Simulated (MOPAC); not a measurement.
CH4FInS: optimise calculation

CH4FInS, SMILES [CH3][In]([F])[SH], set up with MNDOD, closed shell, COSMO solvent dmf (MOPAC 23.2.5).

The geometry comes from this level: GFN2-xTB.

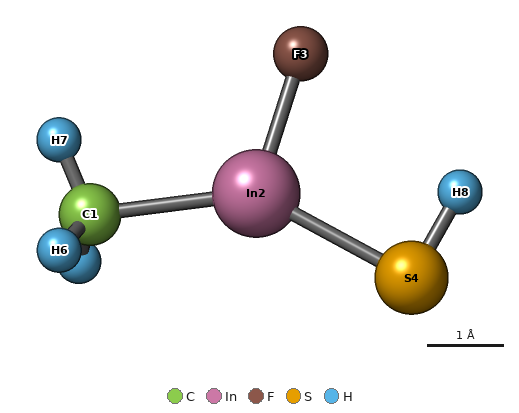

Figure 1. The input geometry (ball-and-stick view, seen at a tilt; atoms are numbered from 1 in the order of the input). Sticks mark near contacts.

Input file (calc.mop)
```
MNDOD LBFGS ITRY=100 GNORM=1 EPS=37.2 CYCLES=30 MOZYME AUX(PRECISION=6) THREADS=1
CH4FInS, MNDOD
[CH3][In]([F])[SH]
C     0.000000  0    0.000000  0    0.000000  0   0   0   0
In    2.240319  1    0.000000  0    0.000000  0   1   0   0
F     1.991228  1  112.424940  1    0.000000  0   2   1   0
S     2.429531  1  103.412490  1  179.683380  1   2   3   1
H     1.085615  1  107.940140  1  108.931470  1   1   2   3
H     1.085452  1  110.987010  1 -119.119900  1   1   5   2
H     1.083973  1  111.567240  1  124.696630  1   1   6   5
H     1.328391  1   88.262040  1   -1.010810  1   4   2   3
```

Machine: 1 thread of Intel Xeon (Granite Rapids), 96 GiB of memory available, shared host.

Launched with:
```bash
mopac calc.mop
```

Output
```
MOPAC v23.2.5
MNDOD CALCULATION RESULTS

 *  MNDOD      - The MNDOD Hamiltonian to be used
 *  MOZYME     - USE LOCALIZED M.O.s IN SOLVING THE SCF EQUATIONS
 *  EPS=37.2   - USE COSMO IMPLICIT SOLVATION MODEL
 *  LBFGS      - USE THE LBFGS GEOMETRY OPTIMIZER
 *  THREADS=1  - MULTI-THREADING NOT USED
 *  CYCLES=    - DO A MAXIMUM OF 30 STEPS
 *  GNORM      - EXIT WHEN GRADIENT NORM DROPS BELOW 1.000
 *  ITRY=      - DO A MAXIMUM OF   100 ITERATIONS FOR SCF
 *  AUX        - OUTPUT AUXILIARY INFORMATION
MNDOD LBFGS ITRY=100 GNORM=1 EPS=37.2 CYCLES=30 MOZYME AUX(PRECISION=6) THREADS=1
 CH4FInS, MNDOD
 [CH3][In]([F])[SH]
  ATOM    CHEMICAL      BOND LENGTH      BOND ANGLE     TWIST ANGLE
 NUMBER    SYMBOL       (ANGSTROMS)      (DEGREES)       (DEGREES)
   (I)                     NA:I           NB:NA:I       NC:NB:NA:I       NA    NB    NC
     1       C          0.00000000       0.0000000       0.0000000        0     0     0
     2      In          2.24031900  *    0.0000000       0.0000000        1     0     0
     3       F          1.99122800  *  112.4249400  *    0.0000000        2     1     0
     4       S          2.42953100  *  103.4124900  *  179.6833800  *     2     3     1
     5       H          1.08561500  *  107.9401400  *  108.9314700  *     1     2     3
     6       H          1.08545200  *  110.9870100  * -119.1199000  *     1     5     2
     7       H          1.08397300  *  111.5672400  *  124.6966300  *     1     6     5
     8       H          1.32839100  *   88.2620400  *   -1.0108100  *     4     2     3

          CARTESIAN COORDINATES

    NO.       ATOM           X           Y           Z

     1         C          0.0000      0.0000      0.0000
     2        In          2.2403      0.0000      0.0000
     3         F          2.9999      1.8407      0.0000
     4         S          4.2099     -1.4224     -0.0131
     5         H         -0.3344     -0.3351     -0.9770
     6         H         -0.3495     -0.6682      0.7808
     7         H         -0.3004      1.0244      0.1882
     8         H          4.9544     -0.3226     -0.0380

 DATA ARE NOT AVAILABLE FOR ELEMENT NO. 49

          SOME ELEMENTS HAVE BEEN SPECIFIED FOR WHICH
          NO PARAMETERS ARE AVAILABLE.  CALCULATION STOPPED.

          Parameters for some elements are missing

           Empirical Formula: C H4 In F S  =     8 atoms

 *                                                                            *
 *     Error and normal termination messages reported in this calculation     *
 *                                                                            *
 * Parameters for some elements are missing                                   *
 * JOB ENDED NORMALLY                                                         *
 *                                                                            *

 TOTAL JOB TIME:             0.00 SECONDS

 == MOPAC DONE ==
```

Outcome

```tsv
quantity	value
outcome	refused by the program
```

Diagnosis

Some settings of this run were drawn to be unusual or wrong. The program refused the input: “Parameters for some elements are missing”
